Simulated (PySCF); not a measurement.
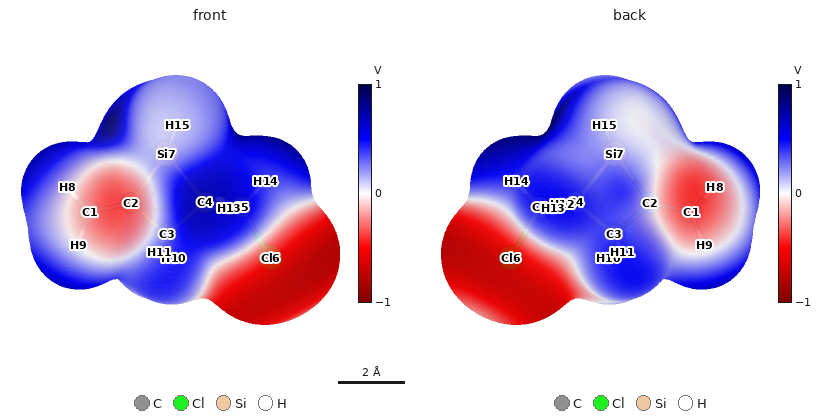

The picture shows: C$_{5}$H$_{8}$ClSi (SMILES C=C1C[C@H](CCl)[SiH]1) (doublet). The molecular electrostatic potential painted on the density surface at 0.001 e/bohr³, seen from the front and from behind; the colour scale runs from red (negative) to blue (positive).

Geometry: GFN2-xTB.

All numbers below come from UKS B3LYP, pcH-1 on C Cl H Si, non-relativistic, mean-field spin-orbit, GIAO in PySCF 2.14.0, density-fitted response routines.

```xyz
15

C     2.5998    0.4383    0.2701
C     1.3908   -0.0352    0.0015
C     0.2136    0.6915   -0.6136
C    -0.8473   -0.4294   -0.5977
C    -1.9971   -0.1765    0.3373
Cl   -3.0375    1.1783   -0.2443
Si    0.4635   -1.6619    0.1225
H     3.3693   -0.1772    0.7046
H     2.8652    1.4663    0.0725
H    -0.0892    1.5471   -0.0092
H     0.4303    1.0531   -1.6192
H    -1.2389   -0.6436   -1.5924
H    -1.6571    0.1168    1.3304
H    -2.6544   -1.0428    0.4147
H     0.1844   -2.3169    1.4008
```

**Where is the surface potential most negative and most positive?**

The most negative region (about −0.7 V) lies over Cl6, the most positive (about +0.9 V) over Si7.

Time and hardware: the PySCF run behind this (15 atoms in its input) needed 72 s on one thread of Arm Neoverse V2, with a peak memory of 1.1 GiB. The host was shared with other jobs.
